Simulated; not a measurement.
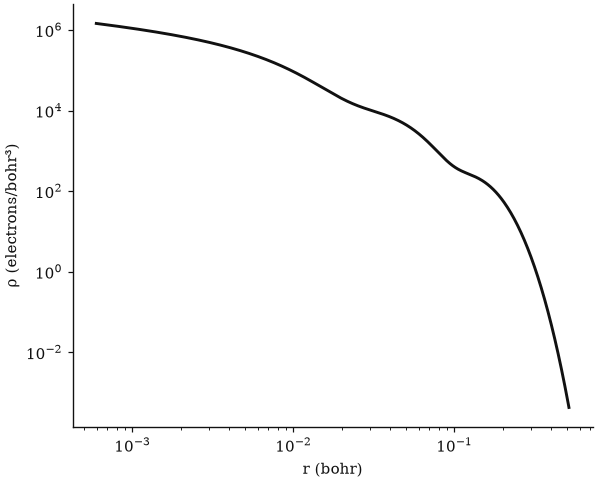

The polonium ion Po⁶⁸⁺ in the configuration [Ne] 3s2 3p4 (high spin). Computed with the in-house radial solver: scalar-relativistic Kohn-Sham, r2SCAN, spin-polarised, spherical densities, finite nucleus.

The plot shows the electron density ρ(r) on a logarithmic scale.

**Describe it and give its main numbers.**

The density falls from 1.5×10⁶ electrons/bohr³ at the inner end (r = 0.00060 bohr) to 0.001 at r = 0.495 bohr, a common measure of the size of an atom or ion. The steps in the slope mark the shells; the radial density has its minima at 0.021 and 0.11 bohr.

Cost: the run behind this took 0.11 s of wall time on one thread (processor not recorded).
